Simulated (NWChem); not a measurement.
## P2H4: energy and gradient calculation

System: P2H4, SMILES PP.
Method: B3LYP/aug-cc-pVDZ, RKS (NWChem 7.3.0).

The geometry comes from this level: PBE0-D4/def2-TZVP.

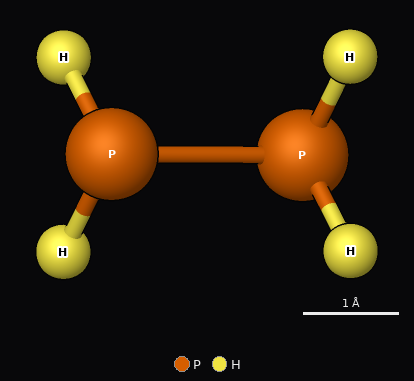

The input geometry (ball-and-stick view, seen at a tilt).

**The input**
```python
from ase import Atoms
from ase.calculators.nwchem import NWChem

atoms = Atoms('PPHHHH', positions=[
    [0.365100, -1.048800, -0.082300],
    [-0.365200, 1.049100, 0.078100],
    [-0.497000, -1.521600, 0.945000],
    [-0.572100, -1.392900, -1.094900],
    [0.502800, 1.524600, -0.942900],
    [0.566400, 1.389600, 1.097000],
])

calc = NWChem(
    label='input',
    theory='dft',
    memory='2200 mb',
    basis='aug-cc-pVDZ',
    basispar='spherical bse',
    dft={'xc': 'b3lyp', 'mult': '1', 'grid': 'fine', 'convergence': 'energy 1e-08', 'iterations': '100', 'mulliken': None, 'print': 'low'},
)
atoms.calc = calc

forces = atoms.get_forces()
e = atoms.get_potential_energy()
print(f"E = {e:.6f} eV")
print("forces (eV/A):")
for s, f in zip(atoms.symbols, forces):
    print(f"{s:2s} {f[0]:10.5f} {f[1]:10.5f} {f[2]:10.5f}")
```

**File input.nwi**
```
title "input"

permanent_dir input

scratch_dir input

start input

geometry units angstrom nocenter noautosym noautoz
  P  3.6509999999999998e-01 -1.0488000000000000e+00 -8.2299999999999998e-02
  P  -3.6520000000000002e-01 1.0490999999999999e+00 7.8100000000000003e-02
  H  -4.9700000000000000e-01 -1.5216000000000001e+00 9.4499999999999995e-01
  H  -5.7210000000000005e-01 -1.3929000000000000e+00 -1.0949000000000000e+00
  H  5.0280000000000002e-01 1.5246000000000000e+00 -9.4289999999999996e-01
  H  5.6640000000000001e-01 1.3895999999999999e+00 1.0970000000000000e+00
end

memory 2200 mb

basis spherical bse noprint
   * library aug-cc-pVDZ
end

dft
  xc b3lyp
  mult 1
  grid fine
  convergence energy 1e-08
  iterations 100
  mulliken
  print low
end

task dft gradient
```

Machine: 1 thread of Intel Xeon @ 2.60GHz (Ice Lake), 24 GiB of memory available, shared host.

Command:
```bash
export ASE_NWCHEM_COMMAND="nwchem PREFIX.nwi > PREFIX.nwo"
python run.py
```

**Output**
```
E = -18643.577829 eV
forces (eV/A):
P     0.46249   -0.40413   -0.04278
P    -0.46403    0.40346    0.04114
H    -0.14804   -0.12393    0.22039
H    -0.16424   -0.09575   -0.22312
H     0.15000    0.12470   -0.22014
H     0.16383    0.09559    0.22446
```

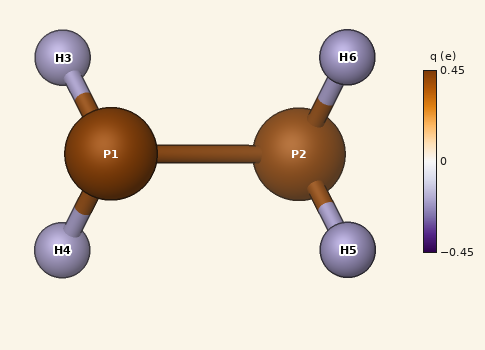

Löwdin charges, as the colour of each atom (ball-and-stick view, seen on its broad side; atoms are numbered from 1 in the order of the input). By element: P +0.43 and H −0.22 e.

**Key numbers**

- outcome: converged
- total energy: −685.138854 hartree
- largest force: 0.616 eV/Å
- wall time: 30 s
- peak memory: 0.12 GiB
